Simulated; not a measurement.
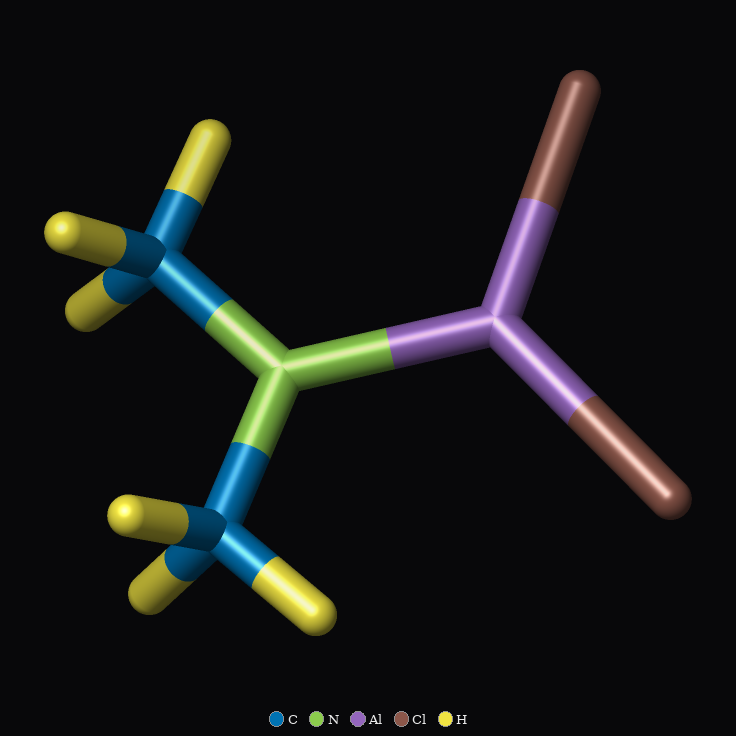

Starting geometry of the run.

Input file:

```yaml
crystal:
  periodic: [false, false, false]
  atoms:
    - {symbol: C, position_ang: [-1.295085, -0.507966, -0.300813]}
    - {symbol: N, position_ang: [0.011583, 0.025547, 0.011235]}
    - {symbol: C, position_ang: [1.058535, -0.964157, -0.106095]}
    - {symbol: Al, position_ang: [0.295477, 1.690846, 0.480937]}
    - {symbol: Cl, position_ang: [2.226425, 2.348633, 0.911674]}
    - {symbol: Cl, position_ang: [-1.294593, 3.032743, 0.614263]}
    - {symbol: H, position_ang: [-1.557614, -1.335319, 0.372194]}
    - {symbol: H, position_ang: [-1.331385, -0.895080, -1.328034]}
    - {symbol: H, position_ang: [-2.064356, 0.260381, -0.204223]}
    - {symbol: H, position_ang: [1.110862, -1.368250, -1.126066]}
    - {symbol: H, position_ang: [2.032248, -0.533685, 0.134823]}
    - {symbol: H, position_ang: [0.885002, -1.808893, 0.574105]}
basis:
  gaussian: {orbitals: def2-SVP}
hamiltonian: {xc: {name: r2SCAN}}
md: {timestep: 0.5 fs, n_steps: 30, ensemble: nvt_nose_hoover, temperature: 1000, initial_velocities: maxwell_boltzmann, seed: 859}
```

It was started with:

```sh
dft run in.yaml --threads 4 --pin off --events-out ev --progress --plain --max-ram 11315MiB
```

What the program printed (its end):

```
mean field -35291.35273385 eV, -1296.9332916310 hartree, gradient 2.3e-5 eV, S^2 0.000000; 1 other end points of the search recorded, 0 dependent functions left out
the calculation of the forces begins
reference -35291.35274481 eV, -1296.9332920336 hartree; 36, 36 occupied and 90, 90 virtual orbitals, 1419 factors
md step    30: t =    15.00 fs  T =   684.2 K  F+E_penalty+E_count = -35291.35273385 eV  E_kin = 0.884409 eV  conserved = -35290.47478638 eV  (32 SCF iters)
Total energy: -35291.35274481 eV, -1296.9332920336 hartree
Atom 0 at    -1.308617    -0.559614    -0.284277 Å, force     0.834411    -0.196527     0.827634 eV/Å
Atom 1 at    -0.007363     0.064399     0.041335 Å, force    -2.087123    -0.591771    -0.751156 eV/Å
Atom 2 at     1.014344    -0.889792    -0.191011 Å, force     1.469069     0.249642     1.057116 eV/Å
Atom 3 at     0.245787     1.664670     0.574950 Å, force     2.060605     1.240101     0.348883 eV/Å
Atom 4 at     2.275967     2.365464     0.915836 Å, force    -0.979094    -0.384411    -0.071664 eV/Å
Atom 5 at    -1.273494     3.010693     0.557598 Å, force    -1.007443     0.881694     0.136047 eV/Å
Atom 6 at    -1.420234    -1.433580     0.397238 Å, force    -0.386170     0.187556    -0.132141 eV/Å
Atom 7 at    -1.309903    -0.968080    -1.295169 Å, force     0.193761    -0.133652    -0.564760 eV/Å
Atom 8 at    -2.174299     0.097085    -0.225654 Å, force    -0.133681     0.421369     0.358308 eV/Å
Atom 9 at     0.938700    -1.171364    -1.245136 Å, force     0.365051    -0.721135    -0.257282 eV/Å
Atom 10 at     2.038761    -0.393371    -0.009338 Å, force    -1.158021    -1.018367    -0.121197 eV/Å
Atom 11 at     0.798534    -1.737874     0.527376 Å, force     0.828636     0.065499    -0.829787 eV/Å
Dipole moment:    -0.241262    -0.514879    -0.096878 e Å
```

Self-consistency was reached.

Timing: the calculation behind this (12 atoms in its input) took 45 s (wall time) on 4 threads of Intel Xeon 6975P-C. The host was shared with other jobs. The program was a development build.
